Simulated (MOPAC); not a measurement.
**SiI4 (SMILES I[Si](I)(I)I): PM6**

Aim: the vertical ionisation energy of SiI4 at PM6, from 2 runs. 

The calculation is run with MOPAC 23.2.5.

2 further runs of the same task are left out: 2 set aside as unsound or not needed.

## Step 1: The structure to begin with

The species is SiI4 (5 atoms), meant as a singlet with charge 0. As SMILES, `I[Si](I)(I)I`. Geometry: optimised at PM6.

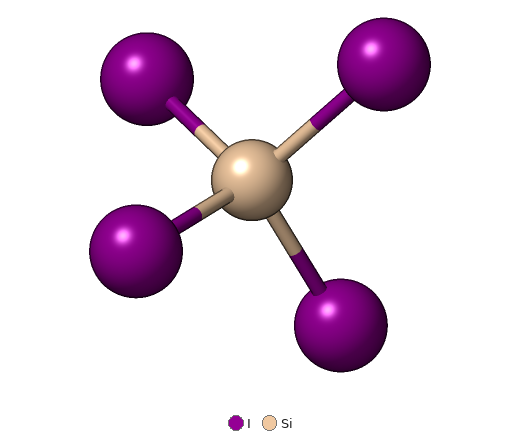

The structure, seen from a chosen angle (iodine purple, silicon light orange).

## Step 2: The harmonic vibrations at PM6

Input file i4si.mop:

```
PM6 THERMO(298,398,100) FORCE THREADS=1 AUX(PRECISION=6)
job I4Si

I     -1.157327 1     0.012662 1     2.091240 1
Si    -0.001149 1     0.000530 1    -0.006122 1
I      2.026231 1    -1.256740 1     0.206922 1
I     -1.391380 1    -1.003410 1    -1.677845 1
I      0.518176 1     2.249331 1    -0.645126 1
```

The run is started by

```sh
$ mopac i4si.mop
```

i4si.out, shortened:

```text
MOPAC v23.2.5
PM6 CALCULATION RESULTS
[...]
           Empirical Formula: I4 Si  =     5 atoms
      MOLECULAR POINT GROUP   :   Td
[...]
 DIPOLE           X         Y         Z       TOTAL
 POINT-CHG.    -0.000    -0.001    -0.000     0.001
 HYBRID         0.000     0.000     0.000     0.000
 SUM           -0.000    -0.001    -0.000     0.001
          GRADIENT NORM =   0.04397
[...]
          ZERO POINT ENERGY       1.934 KCAL/MOL
[...]
 FREQUENCY            54.87         I 3 -- I 5         +16.3% ( 68.8%)     68.4%
[...]
 FREQUENCY            89.47         I 4 -- I 5         +16.9% ( 98.5%)      7.8%
[...]
 FREQUENCY           138.23         I 4 -- I 5         +12.8% ( 64.4%)    100.0%
[...]
 FREQUENCY           278.87         Si2 -- I 4         +26.1% ( 95.2%)     78.2%
[...]
   TEMP. (K)   PARTITION FUNCTION   H.O.F.    ENTHALPY  HEAT CAPACITY ENTROPY
                                   KCAL/MOL   CAL/MOLE    CAL/K/MOL  CAL/K/MOL
 298.00  VIB.     0.2170D+04                  3712.4045    16.8732    27.7243
         ROT.     0.5440D+06                   888.2803     2.9808    29.2251
         INT.     0.1180D+10                  4600.6848    19.8540    56.9494
         TRA.     0.1199D+29                  1480.4672     4.9680    44.7188
         TOT.                      -16.863    6081.1520    24.8220   101.6682
 298.00  VIB.     0.2170D+04                  3712.4045    16.8732    27.7243
         ROT.     0.5440D+06                   888.2803     2.9808    29.2251
[...]
           FORCE CONSTANT IN CARTESIAN COORDINATES (Millidynes/A)
    ATOM   CHEMICAL       X               Y               Z
   NUMBER   SYMBOL  FORCE CONSTANT  FORCE CONSTANT  FORCE CONSTANT
      1       I        1.062730        0.143093        0.143093
      2      Si        1.159756        1.159756        1.159756
      3       I        0.245236        0.960588        0.143093
      4       I        0.245177        0.347496        0.756244
      5       I        0.245413        0.347379        0.756125
[...]
 * JOB ENDED NORMALLY *
[...]
```

Wall time 0.14 s (1 thread of Arm Neoverse V1, shared host).

## Step 3: The doublet cation: the energy at PM6

Input file run.mop:

```
PM6 UHF 1SCF DOUBLET DISP CHARGE=1 AUX(PRECISION=6) T=10M THREADS=1
PM6 energy

I     -1.157327 +1     0.012662 +1     2.091240 +1
Si    -0.001149 +1     0.000530 +1    -0.006122 +1
I      2.026231 +1    -1.256740 +1     0.206922 +1
I     -1.391380 +1    -1.003410 +1    -1.677845 +1
I      0.518176 +1     2.249331 +1    -0.645126 +1
```

The run is started by

```sh
$ mopac run.mop
```

run.out, shortened:

```text
MOPAC v23.2.5
PM6 CALCULATION RESULTS
[...]
           Empirical Formula: I4 Si  =     5 atoms
      MOLECULAR POINT GROUP   :   Td
[...]
     SCF FIELD WAS ACHIEVED
[...]
                              SUM =        199.97162 KCAL/MOL = FINAL HEAT OF FORMATION
          TOTAL ENERGY            =      -1061.39794 EV
          ELECTRONIC ENERGY       =      -2518.65627 EV
          CORE-CORE REPULSION     =       1457.25833 EV
          COSMO AREA              =        191.74 SQUARE ANGSTROMS
          COSMO VOLUME            =        208.92 CUBIC ANGSTROMS
          IONIZATION POTENTIAL    =         13.554596 EV
          ALPHA SOMO LUMO (EV)    =        -13.555 -7.491
          BETA  SOMO LUMO (EV)    =        -13.574 -8.862
          NO. OF ALPHA ELECTRONS  =         16
          NO. OF BETA  ELECTRONS  =         15
          MOLECULAR WEIGHT        =        535.7035         POINT GROUP:  Td
[...]
                             CARTESIAN COORDINATES
   1    I       -1.157327000     0.012662000     2.091240000
   2   Si       -0.001149000     0.000530000    -0.006122000
   3    I        2.026231000    -1.256740000     0.206922000
   4    I       -1.391380000    -1.003410000    -1.677845000
   5    I        0.518176000     2.249331000    -0.645126000
           Empirical Formula: I4 Si  =     5 atoms
      MOLECULAR POINT GROUP   :   Td
[...]
              NET ATOMIC CHARGES AND DIPOLE CONTRIBUTIONS
  ATOM NO.   TYPE          CHARGE      No. of ELECS.   s-Pop       p-Pop       d-Pop
    1          I          -0.027156        7.0272     1.89941     5.12411     0.00363
    2         Si           0.684836        3.3152     1.14905     1.69642     0.46969
    3          I          -0.027165        7.0272     1.89950     5.12403     0.00363
    4          I           0.086110        6.9139     1.89935     5.01085     0.00369
    5          I           0.283375        6.7166     1.89378     4.81908     0.00376
 DIPOLE           X         Y         Z       TOTAL
 POINT-CHG.     0.018     2.808    -1.862     3.370
 HYBRID         0.022     0.041     0.001     0.046
 SUM            0.039     2.849    -1.862     3.404
[...]
                    (S**2)  =    0.818384
[...]
 * JOB ENDED NORMALLY *
[...]
```

It took 0.14 s on 1 thread of Arm Neoverse V1, shared host.

## Step 4: What came out

At PM6:

```
                                          quantity           value
                     run 2, PM6: heat of formation  -16.9 kcal/mol
                      doublet cation: total energy    -39.00565 Eh
        doublet cation: HOMO energy (over α and β)       -13.55 eV
        doublet cation: LUMO energy (over α and β)        -8.86 eV
                 doublet cation: heat of formation  200.0 kcal/mol
                              doublet cation: ⟨S²⟩           0.818
vertical ionisation energy (to the doublet cation)        9.403 eV
```

What this shows: The vertical ionisation energy comes to 9.40 eV (217 kcal/mol).
